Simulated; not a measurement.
# WS2 sheet: relaxing the atoms and single point, part 2 of 2

The task, for WS2 sheet: 8 runs in a chain (relaxing the atoms and single point).

DFT PBE, scalar-relativistic, plane waves, PAW, and further levels as typed in the inputs.

### 7 Single point: PBE with spin-orbit coupling

It takes the final geometry of step 6.

input.yaml reads:

```yaml
crystal:
  lattice:
    - [3.168765, 0.0, 0.0]
    - [-1.5843825, 2.7442309886, 0.0]
    - [0.0, 0.0, 30.08]
  atoms:
    - { symbol: W, position: [0.3333333333, 0.6666666667, 0.3324468085] }
    - { symbol: S, position: [0.6666666667, 0.3333333333, 0.3848994916] }
    - { symbol: S, position: [0.6666666667, 0.3333333333, 0.2799941254] }
  periodic: [true, true, false]
scf:
  occupations: { method: fixed }
output:
  forces: false
  stress: false
  eigenvalues: true
  eigenstates:
    kpoints: [[0, 0, 0], [0.3333333333333, 0.3333333333333, 0], [0.19, 0.19, 0]]
    e_range: [-3, 3]
  write_density: true
  write_potential: true
  elf: true
  volumetric_format: npy
kpoints:
  mp_grid: { grid: [12, 12, 1] }
magnetization:
  noncollinear: true
  spin_orbit: true
```

Command:

```bash
> dft run input.yaml --threads 8 --pin off --max-ram 24576MiB --backend cpu --events-out ev --progress --plain --runs-dir out
```

Standard output, cut to the lines that bear on the results:

```text
Warning: RAYON_NUM_THREADS=8 ignored (pool sized by the plan → 8); use --threads N
[...]
Pseudopotentials: kind: paw_fr
Pseudopotential: W, paw_fr, valence charge 14, recommended cutoff 420 eV (normal), W.paw#standard-fr
Pseudopotential: S, paw_fr, valence charge 6, recommended cutoff 420 eV (normal), S.paw#standard-fr
Functional definition: PBE
[...]
non-collinear run that drives no moment, with spin-orbit: no starting moment large enough to seed its density (crystal.atoms[].spin), no starting occupations that ask for one, no magnetisation constraint and no magnetic field, so the semilocal B_xc is pinned to zero
Crystal: 3 atoms, lattice volume = 261.570 Å³
Basis set: ecut = 420 eV, 5105 PW (Γ)
Bands: 34, of which v1, the nominal top of the filled ones, is band 26 counted from 1 (25 counted from 0)
Symmetry: 12 space group operations + 12 with time reversal
Magnetic group: BNS 187.210 (UNI 1440), of the structure as read, at distance tolerance 6.4e-5 Å
k-points: 19 of 144 (time reversal used)
[...]
SCF iter   8: F=-12216.039440 eV  HF=-12216.039440 eV  |F-HF|=2.54e-8  |Δ(HF+E_count)|=   4.11e-7  Δρ=4.33e-6  dr2=4.48e-8  dr2_m=0.00e0 (ungated)  ethr=3.85e-10  |M|=0.00e0 ∫|m|=0.00e0 μB  |m|>n=0.0e0 m-floor=0.0e0 τ_xc=0.0e0  ⟨swp⟩=20.8  Hψ=5284  notcnv=0
[...]
NSCF: frozen V_eff on 3 k-points
WARN: The output density's exchange-correlation potential varies sharply where the density is thin. Do not read a vacuum level from v_tot or v_xc, or from such a field of the output density. On a cell that repeats whose density bears no net charge and no dipole along the vacuum's axis use [...]
SCF converged after 8 iterations
Magnetization: |M| = 0.0000 μB,  M = (+0.0000, +0.0000, +0.0000) μB
Absolute magnetization: 0.0000 μB (∫|m|)
  site 0: m = (+0.0000, +0.0000, +0.0000) μB, |m| = 0.0000 μB  (R = 1.00 Å)
  site 1: m = (+0.0000, +0.0000, +0.0000) μB, |m| = 0.0000 μB  (R = 1.00 Å)
  site 2: m = (+0.0000, +0.0000, +0.0000) μB, |m| = 0.0000 μB  (R = 1.00 Å)
Free energy (F): -12216.039440 eV
[...]
E sigma→0 (E₀):  -12216.039440 eV
Fermi energy:    -5.471368 eV
[...]
--- Band table (eV; the first three rows and the last of 19) ---
[...]
```

It took 8 s on 8 threads of Intel Xeon 6975P-C (Granite Rapids), shared host; peak memory 1.7 GiB.

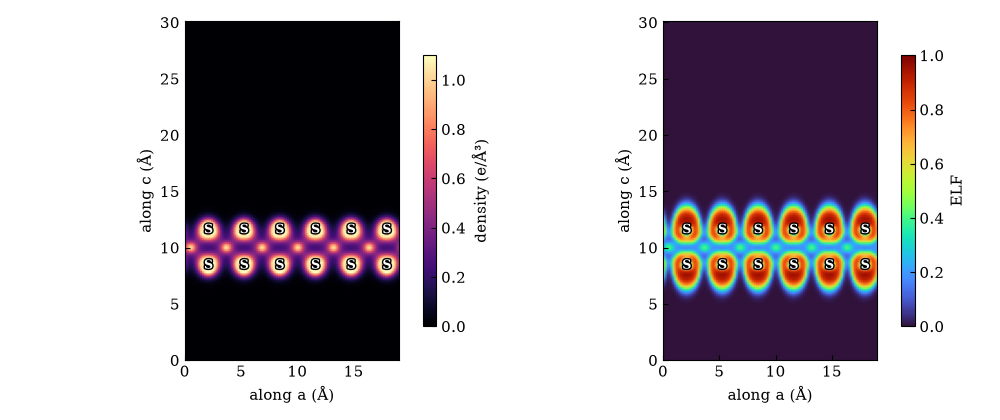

Density (left) and ELF (right) in a lattice plane of the grid's cell (edges 3.17 and 30.08 Å, at 0.333 of the third edge), which holds S. Only atoms in the plane are labelled; the density scale stops at 1.10 e/Å³. Both are smooth fields of the valence electrons: close to the nuclei they are not physical.

Maxima of ELF outside the ion cores: 0.96 beside S, off the lines to its neighbours, 0.9 Å from S; 0.87 on the S–W line, 0.8 Å from S; 0.54 between the atoms, 1.8 Å from W.

### 8 Relaxing the atoms: PBE, no spin

Against the reference cell of the series, the cell is strained.

input.yaml reads:

```yaml
crystal:
  lattice:
    - [3.12147, 0.0, 0.0]
    - [-1.560735, 2.7032723172, 0.0]
    - [0.0, 0.0, 20.0]
  atoms:
    - { symbol: W, position: [0.3333333333, 0.6666666667, 0.5] }
    - { symbol: S, position: [0.6666666667, 0.3333333333, 0.5785] }
    - { symbol: S, position: [0.6666666667, 0.3333333333, 0.4215] }
  periodic: [true, true, false]
scf:
  occupations: { method: fixed }
output:
  forces: true
  stress: true
  eigenvalues: true
kpoints:
  mp_grid: { grid: [12, 12, 1] }
relax:
  f_tol: 0.003
  max_steps: 60
```

Command:

```bash
> dft run input.yaml --threads 8 --pin off --max-ram 24576MiB --backend cpu --events-out ev --progress --plain --runs-dir out
```

Standard output, cut to the lines that bear on the results:

```text
Warning: crystal.periodic: the lattice vector that does not repeat stood 0.000° off the slab's normal, 20.000 Å along it as the deck builds it. The run solves the slab on a vector along the normal, 30.080 Å long, with every atom where it was (on the deck's vector they left 16.86 Å outside [...]
Warning: output.stress: scf.convergence.dr2_threshold = 9e-9 eV (the default of a walk held to its f_tol) is looser than the 3e-10 eV advised for a printed stress (1e-10 eV for each atom of the cell: 3). What an SCF threshold leaves in a stress goes as its square root, and in the free [...]
Warning: RAYON_NUM_THREADS=8 ignored (pool sized by the plan → 8); use --threads N
[...]
[... 4 set-up lines as earlier in the session ...]
[...]
Crystal: 3 atoms, lattice volume = 253.821 Å³
Basis set: ecut = 420 eV, 4949 PW (Γ), exchange–correlation on 48×48×432 points (8 copies of the dense FFT grid, shifted against one another)
[...]
E sigma→0 (E₀):  -12191.393741 eV
Fermi energy:    -5.626732 eV
[...]
--- Forces (eV/Å), atoms counted from 1 ---
  atom   1  W      0.00000000    -0.00000000     0.00000000
  atom   2  S     -0.00000000     0.00000000     0.00171771
  atom   3  S      0.00000000     0.00000000    -0.00171771
[...]
--- 2D stress c σ (N/m, compression-positive) ---
        3.974336       0.000000       0.000000
        0.000000       3.974336       0.000000
        0.000000       0.000000       0.000000
  P = ½ c Tr σ = 3.9743 N/m
--- Band table (eV; the first three rows and the last of 19) ---
  k-point 0: bands = ["-79.5271", "-43.8485", "-43.6245", "-43.6245", "-20.5616", "-18.9625", "-12.1829", "-8.3364", "-8.3364", "-7.9895", "-7.0683", "-7.0683", "-5.9487", "-2.6010", "-2.6010", "-2.5274", "-2.5274"]
[...]
--- Relaxed structure (4 steps of the walk, 4 accepted, 0 SCFs on fresh bases) ---
  F+E_penalty+E_count = -12191.39374067 eV   max|allowed force component| = 1.718e-3 eV/Å
  cell:  # Å, volume = 253.8206 Å³
    - [3.1214700000282836, 0.0, 0.0]
    - [-1.5607350000141418, 2.703272317175506, 0.0]
    - [0.0, 0.0, 30.080000000000002]
  atoms:
    - { symbol: W, position: [0.33333333333333337, 0.6666666666666667, 0.3324468085106383] }
    - { symbol: S, position: [0.6666666666666666, 0.33333333333333337, 0.38547045629741217] }
    - { symbol: S, position: [0.6666666666666666, 0.33333333333333337, 0.27942316072386447] }
```

It took 3.5 s on 8 threads of Intel Xeon 6975P-C (Granite Rapids), shared host; peak memory 0.69 GiB.

Relaxation path:

| step | energy from step 1 (eV/cell) | largest force component (eV/Å) |
| --- | --- | --- |
| 1 | 0.0000 | 0.5130 |
| 2 | -0.0103 | 0.2173 |
| 3 | -0.0127 | 0.0017 |
| 4 | -0.0127 | 0.0017 |

Step 1 is the start.

### 9 Single point: PBE with spin-orbit coupling

It takes the final geometry of step 8.

input.yaml reads:

```yaml
crystal:
  lattice:
    - [3.12147, 0.0, 0.0]
    - [-1.560735, 2.7032723172, 0.0]
    - [0.0, 0.0, 30.08]
  atoms:
    - { symbol: W, position: [0.3333333333, 0.6666666667, 0.3324468085] }
    - { symbol: S, position: [0.6666666667, 0.3333333333, 0.3854704563] }
    - { symbol: S, position: [0.6666666667, 0.3333333333, 0.2794231607] }
  periodic: [true, true, false]
scf:
  occupations: { method: fixed }
output:
  forces: false
  stress: false
  eigenvalues: true
  eigenstates:
    kpoints: [[0, 0, 0], [0.3333333333333, 0.3333333333333, 0], [0.19, 0.19, 0]]
    e_range: [-3, 3]
kpoints:
  mp_grid: { grid: [12, 12, 1] }
magnetization:
  noncollinear: true
  spin_orbit: true
```

Command:

```bash
> dft run input.yaml --threads 8 --pin off --max-ram 24576MiB --backend cpu --events-out ev --progress --plain --runs-dir out
```

Standard output, cut to the lines that bear on the results:

```text
Warning: RAYON_NUM_THREADS=8 ignored (pool sized by the plan → 8); use --threads N
[...]
[... 4 set-up lines as earlier in the session ...]
[...]
non-collinear run that drives no moment, with spin-orbit: no starting moment large enough to seed its density (crystal.atoms[].spin), no starting occupations that ask for one, no magnetisation constraint and no magnetic field, so the semilocal B_xc is pinned to zero
Crystal: 3 atoms, lattice volume = 253.821 Å³
Basis set: ecut = 420 eV, 4949 PW (Γ)
Bands: 34, of which v1, the nominal top of the filled ones, is band 26 counted from 1 (25 counted from 0)
[... 1 set-up line as earlier in the session ...]
[...]
SCF iter   1: F=—  HF=-12216.402433 eV  |F-HF|=—  |Δ(HF+E_count)|=         —  Δρ=2.10e-2  dr2=1.29e0  dr2_m=0.00e0 (ungated)  ethr=3.10e-3  |M|=0.00e0 ∫|m|=0.00e0 μB  |m|>n=0.0e0 m-floor=0.0e0 τ_xc=0.0e0  β_m=0.30  ⟨swp⟩=7.4  Hψ=4125  notcnv=0  defer=63
[...]
SCF iter   9: F=-12216.000338 eV  HF=-12216.000338 eV  |F-HF|=4.72e-9  |Δ(HF+E_count)|=   8.64e-8  Δρ=2.23e-6  dr2=8.37e-9  dr2_m=0.00e0 (ungated)  ethr=3.85e-10  |M|=0.00e0 ∫|m|=0.00e0 μB  |m|>n=0.0e0 m-floor=0.0e0 τ_xc=0.0e0  ⟨swp⟩=18.7  Hψ=5590  notcnv=0
[...]
NSCF: frozen V_eff on 3 k-points
SCF converged after 9 iterations
Magnetization: |M| = 0.0000 μB,  M = (+0.0000, +0.0000, +0.0000) μB
Absolute magnetization: 0.0000 μB (∫|m|)
  site 0: m = (+0.0000, +0.0000, +0.0000) μB, |m| = 0.0000 μB  (R = 0.99 Å)
  site 1: m = (+0.0000, +0.0000, +0.0000) μB, |m| = 0.0000 μB  (R = 0.99 Å)
  site 2: m = (+0.0000, +0.0000, +0.0000) μB, |m| = 0.0000 μB  (R = 0.99 Å)
Free energy (F): -12216.000338 eV
[...]
E sigma→0 (E₀):  -12216.000338 eV
Fermi energy:    -5.417751 eV
[...]
--- Band table (eV; the first three rows and the last of 19) ---
[...]
```

Wall time 6.9 s (8 threads of Intel Xeon 6975P-C (Granite Rapids), shared host); peak memory 1.6 GiB.

### 10 Summary of results

The summary covers parts 1 to 2.

```
step                         level  energy above the lowest (eV)  gap on the mesh (eV)   time
   2                           PBE                         0.008                  1.96  3.6 s
   3  PBE with spin-orbit coupling                         0.008                  1.61  5.9 s
   4                           PBE                         0.021                  1.93  4.8 s
   5  PBE with spin-orbit coupling                         0.021                  1.59  7.1 s
   6                           PBE                         0.000                  1.89  3.7 s
   7  PBE with spin-orbit coupling                         0.000                  1.63    8 s
   8                           PBE                         0.040                  1.90  3.5 s
   9  PBE with spin-orbit coupling                         0.039                  1.57  6.9 s
```

Energies compare only among runs of one formula, size, charge, level and basis; each such set counts from its lowest member.

In words: The rows set the runs side by side; convergence of the settings was not tested in this session.
